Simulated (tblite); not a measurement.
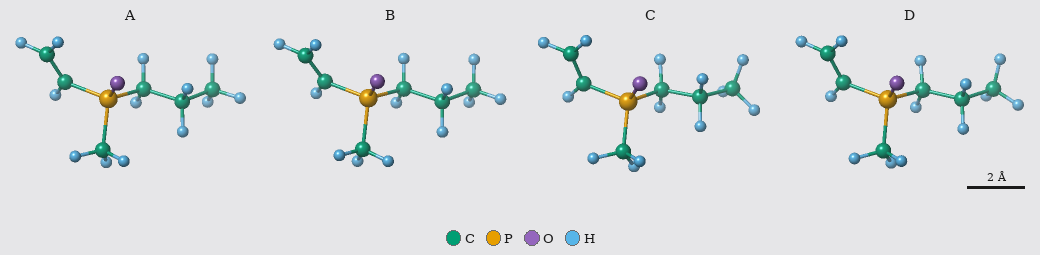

4 geometries from one relaxation of C₆H₁₃OP, in shuffled order. Style: ball-and-stick. Shown at a tilt.

These are results of GFN2-xTB geometry optimisation, gas phase (tblite 0.8.0), not measurements. 

Q: Order the frames from highest to lowest energy.

A: C, D, A, B. They are steps 0, 22, 43, 97, at +0.498 eV, +0.088 eV, +0.018 eV relative to the last. The atom that moves furthest after the best rigid fit is an H atom (0.62 Å). By element the largest moves are H 0.62 Å, O 0.21 Å, C 0.21 Å, P 0.21 Å. Some distances before and after: C–H 1.120 → 1.086 Å, C–P 1.804 → 1.837 Å, O–P 1.500 → 1.467 Å, C–P 1.788 → 1.817 Å. Bond angles that change, for instance: C–P–C 112.3° → 106.0°, H–C–H 114.4° → 108.5°, C–C–H 117.9° → 123.3°. Groups turn about C–C by about 35°, C–P by about 35°. The energy falls by 0.498 eV in 97 geometry steps. Cost: 0.68 s on 1 thread of AMD EPYC 9R45 96-Core Processor, with other jobs on the host.
